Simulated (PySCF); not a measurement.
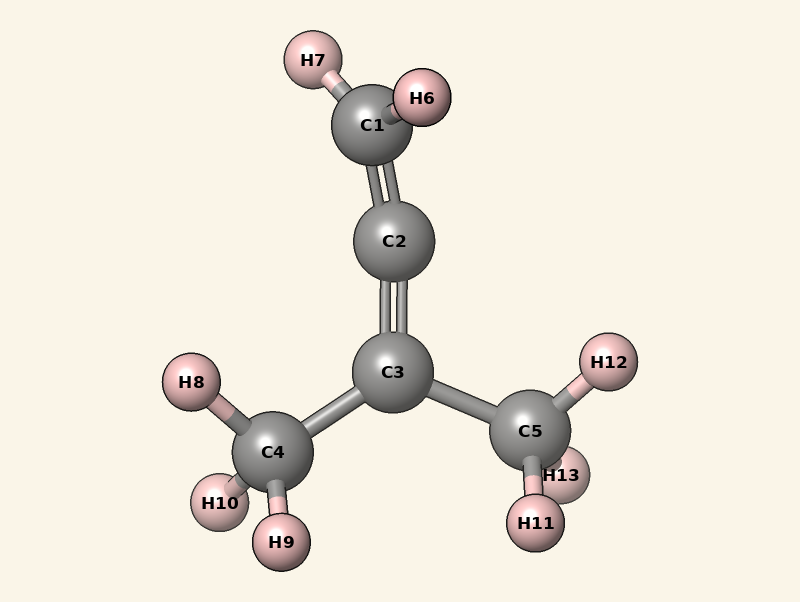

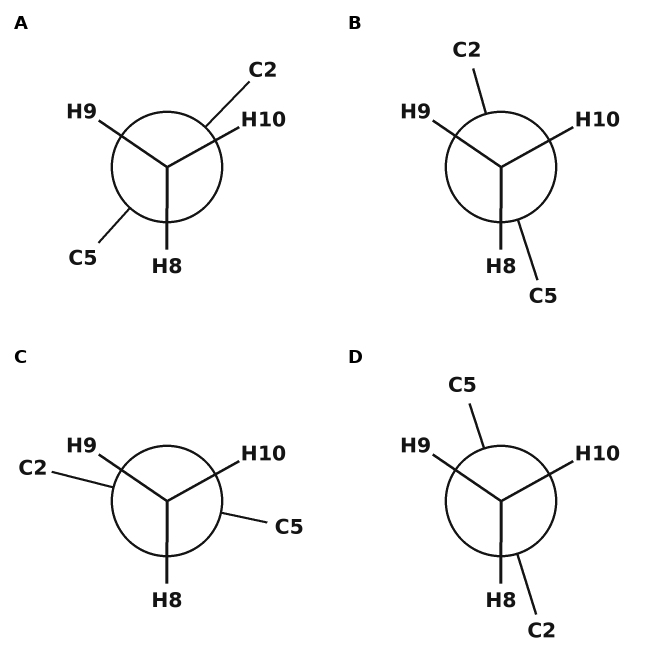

Distant atoms are faded towards the background colour. Bonds that would overlap in a projection are set slightly apart. Geometry: a frame of a GFN2-xTB molecular-dynamics simulation, not a minimum.

Question: Which Newman projection shows the view along C4–C3, with C4 in front?

Answer: D. The torsion angle H8–C4–C3–C5 is 162°, antiperiplanar (anti).

The PBE0/pcSseg-1 NMR shielding run behind this (13 atoms in its input) took 21 s (wall time) on one thread (processor not recorded).
